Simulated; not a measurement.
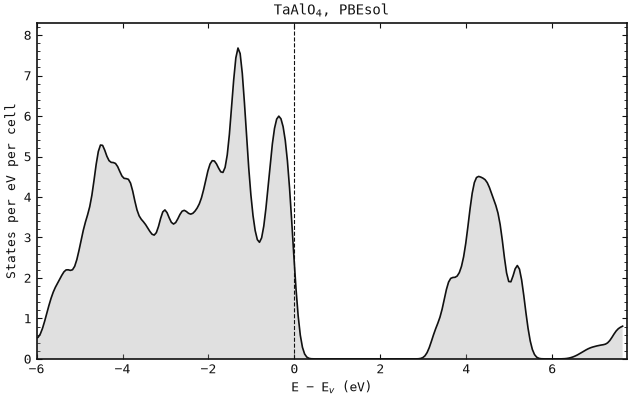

Density of states. Energies are counted from the top of the valence band. The curve is built from the levels of the k mesh with Gaussians 0.3 eV wide, which also blur the band edges.

System: TaAlO₄, space group C2/m, 6 atoms in the cell, CaPbI4-12 type type; a = 5.91 Å, b = 5.91 Å, c = 5.14 Å, α = 115.90°, β = 115.90°, γ = 29.42°.

Level of theory: DFT, PBEsol, plane waves, PAW, no spin polarisation, 10×10×6 k mesh, Fermi-Dirac smearing of 0.03 eV.

Question: Is there a gap at the Fermi level, and how wide?

Answer: There is a gap; over the k points computed it is 3.25 eV (indirect; the smallest direct gap is 3.35 eV).

Question: Where is the tallest peak of the filled states in the window?

Answer: Within the window shown, the tallest peak of the filled states lies 1.3 eV under the valence-band top, at about 7.7 states per eV and cell.

Spin-orbit coupling is left out, which matters for Ta.

Timing: the PBEsol single point behind this (6 atoms in its input) took 7.9 s of wall time on 2 threads of AMD EPYC 7R13 (Zen 3). The host was shared, and the program was a development build.
